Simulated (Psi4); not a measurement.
# C2H7NSi (SMILES C=N[SiH2]C) at wB97X-V/6-31G(d) (spherical functions)

Aim: the vertical ionisation energy of C2H7NSi at wB97X-V/6-31G* (spherical functions), from 2 runs. 

Program for the calculation: Psi4 1.11.

4 further runs of the same task are left out: 4 set aside as unsound or not needed.

## 1. The structure to begin with

The species is C2H7NSi (11 atoms), meant as a singlet with charge 0. SMILES: `C=N[SiH2]C`. Geometry: relaxed at PBE0-D4/def2-TZVP. This is one conformer, not always the lowest.

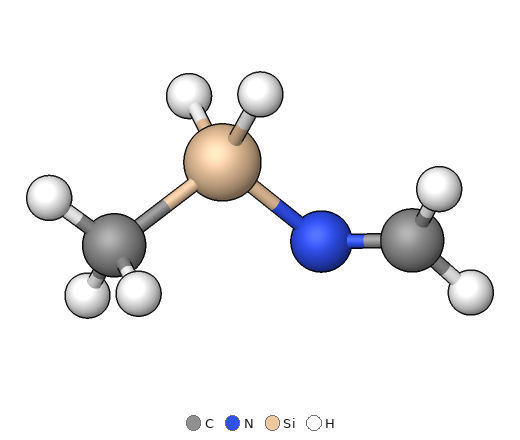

The structure, seen from a chosen angle (carbon grey, nitrogen blue, silicon light orange, hydrogen white).

## 2. The energy at wB97X-V/6-31G(d) (spherical functions)

Input file c2h7nsi.py:

```python
import psi4

psi4.set_memory('1600 MB')
psi4.set_num_threads(1)
psi4.set_output_file('c2h7nsi.out', False)

mol = psi4.geometry("""
0 1
C     -0.763200     2.027200     0.389900
N     -0.749500     1.001600    -0.336400
Si    -0.379200    -0.602800     0.247400
C      1.068600    -1.271000    -0.713200
H     -0.997700     3.009000    -0.039500
H     -0.550300     2.023600     1.471900
H     -0.075100    -0.581600     1.713400
H     -1.590400    -1.434700     0.023400
H      0.849500    -1.270200    -1.783000
H      1.292800    -2.296000    -0.407900
H      1.959900    -0.662200    -0.545500
symmetry c1
""")

options = {'puream': True, 'e_convergence': 1e-09, 'd_convergence': 1e-08, 'scf_type': 'pk', 'dft_radial_points': 99, 'dft_spherical_points': 590}
psi4.set_options(options)

result = psi4.energy("wb97x-v/6-31G*")
print(f'wb97x-v/6-31G* energy: {result:.10f} Eh')
```

Launch:

```sh
$ python c2h7nsi.py
```

c2h7nsi.out:

```text
[...]
  Running in c1 symmetry.
[...]
  Nuclear repulsion =  159.522872038719697
[...]
  Multiplicity = 1
[...]
  Nalpha       = 20
  Nbeta        = 20
[...]
    Number of basis functions: 74
[...]
   @RKS iter   1:  -424.36922226288459   -7.30427e-01   8.10121e-03 DIIS/ADIIS
[...]
   @RKS iter  12:  -424.55102360069060   -5.68434e-12   7.27267e-09 DIIS
[...]
    Orbital Energies [Eh]
    ---------------------
    Doubly Occupied:
       1A    -66.131673     2A    -14.405717     3A    -10.331793
       4A    -10.256628     5A     -5.384766     6A     -3.735347
       7A     -3.733993     8A     -3.733350     9A     -1.026573
      10A     -0.831077    11A     -0.736709    12A     -0.638914
      13A     -0.568923    14A     -0.536951    15A     -0.518290
      16A     -0.494088    17A     -0.463177    18A     -0.426486
      19A     -0.405387    20A     -0.341177
[...]
  @RKS Final Energy:  -424.55102360069060
   => Energetics <=
    Nuclear Repulsion Energy =            159.5228720387196972
    One-Electron Energy =                -898.9769974532655397
    Two-Electron Energy =                 344.2362745715930146
    DFT Exchange-Correlation Energy =     -29.4935113216843412
    Empirical Dispersion Energy =           0.0000000000000000
    VV10 Nonlocal Energy =                  0.1603385639465682
    Total Energy =                       -424.5510236006905984
[...]
 Multipole Moments:
 ------------------------------------------------------------------------------------
     Multipole            Electronic (a.u.)      Nuclear  (a.u.)        Total (a.u.)
 ------------------------------------------------------------------------------------
 L = 1.  Multiply by 2.5417464519 to convert [e a0] to [Debye]
 Dipole X            :         -2.0138146            2.3177963            0.3039817
 Dipole Y            :          1.7397637           -1.6041528            0.1356109
 Dipole Z            :         -0.1622854            0.5231734            0.3608881
 Magnitude           :                                                    0.4909535
[...]
```

Standard output:

```text
wb97x-v/6-31G* energy: -424.5510236007 Eh
```

Wall time 2.4 min (1 thread of AMD EPYC 9R45 (Zen 5), shared host); peak memory 0.89 GiB.

## 3. The doublet cation, same level

Input file job.in:

```
memory 1600 MB

molecule molecule1 {
  1 2
  C     -1.44223898     3.83085280     0.73680422
  N     -1.41634973     1.89274969    -0.63570387
  Si    -0.71658415    -1.13912691     0.46751824
  C      2.01936134    -2.40184190    -1.34775267
  H     -1.88537975     5.68618591    -0.07464418
  H     -1.03991629     3.82404979     2.78148788
  H     -0.14191843    -1.09906471     3.23785674
  H     -3.00542043    -2.71119007     0.04421959
  H      1.60532234    -2.40033012    -3.36938168
  H      2.44303793    -4.33881118    -0.77081929
  H      3.70367423    -1.25137664    -1.03084560
  units au
  symmetry c1
}

set {
  basis                6-31G*
  reference            uks
  puream               true
  e_convergence        1e-09
  d_convergence        1e-08
  scf_type             pk
  dft_radial_points    99
  dft_spherical_points 590
  maxiter              100
}

energy("wb97x-v")
```

Launch:

```sh
$ psi4 -n 1 job.in job.out
```

job.out:

```text
[...]
  Running in c1 symmetry.
[...]
  Nuclear repulsion =  159.522872084711423
[...]
  Multiplicity = 2
[...]
  Nalpha       = 20
  Nbeta        = 19
[...]
    Number of basis functions: 74
[...]
   @UKS iter   1:  -424.09216356558011   -4.53369e-01   5.95930e-03 DIIS/ADIIS
[...]
   @UKS iter  18:  -424.21043875047985   -6.25278e-12   5.58212e-09 DIIS
[...]
   @S^2 Observed:                7.601890516E-01
[...]
    Orbital Energies [Eh]
    ---------------------
    Alpha Occupied:
       1A    -66.349222     2A    -14.767990     3A    -10.617506
       4A    -10.423596     5A     -5.604115     6A     -3.957836
       7A     -3.951634     8A     -3.950431     9A     -1.356083
      10A     -1.036096    11A     -0.990626    12A     -0.917311
      13A     -0.858573    14A     -0.777198    15A     -0.760897
      16A     -0.690989    17A     -0.681009    18A     -0.665063
      19A     -0.623482    20A     -0.599880
    Alpha Virtual:
      21A     -0.202205    22A     -0.069986    23A     -0.032661
      24A     -0.008943    25A      0.011195    26A      0.043304
[...]
  @UKS Final Energy:  -424.21043875047985
   => Energetics <=
    Nuclear Repulsion Energy =            159.5228720847114232
    One-Electron Energy =                -889.4868915560716687
    Two-Electron Energy =                 334.9190568980715739
    DFT Exchange-Correlation Energy =     -29.3230856213516198
    Empirical Dispersion Energy =           0.0000000000000000
    VV10 Nonlocal Energy =                  0.1576094441603745
    Total Energy =                       -424.2104387504798524
[...]
 Multipole Moments:
 ------------------------------------------------------------------------------------
     Multipole            Electronic (a.u.)      Nuclear  (a.u.)        Total (a.u.)
 ------------------------------------------------------------------------------------
 L = 1.  Multiply by 2.5417464519 to convert [e a0] to [Debye]
 Dipole X            :         -2.6497327            2.3177963           -0.3319364
 Dipole Y            :          3.3492301           -1.6041528            1.7450773
 Dipole Z            :          0.0761967            0.5231734            0.5993701
 Magnitude           :                                                    1.8747590
[...]
```

It took 3.7 min on 1 thread of AMD EPYC 9R45 (Zen 5), shared host; peak memory 0.89 GiB.

## 4. Summary of results

At wB97X-V/6-31G* (spherical functions):

| quantity | value |
| --- | --- |
| singlet C2H7NSi: total energy | -424.55102 Eh |
| singlet C2H7NSi: dipole moment | 1.25 D |
| singlet C2H7NSi: HOMO energy | -9.28 eV |
| singlet C2H7NSi: LUMO energy | 2.01 eV |
| singlet C2H7NSi: HOMO–LUMO gap | 11.29 eV |
| doublet cation: total energy | -424.21044 Eh |
| doublet cation: HOMO energy (highest over α and β) | -16.31 eV |
| doublet cation: LUMO energy (lowest over α and β) | -9.23 eV |
| doublet cation: ⟨S²⟩ | 0.760 |
| vertical ionisation energy (to the doublet cation) | 9.268 eV |

**Reading.** The vertical ionisation energy comes to 9.27 eV (894 kJ/mol). The negative HOMO energy of the first species, 9.28 eV, lies 0.02 eV above that difference.
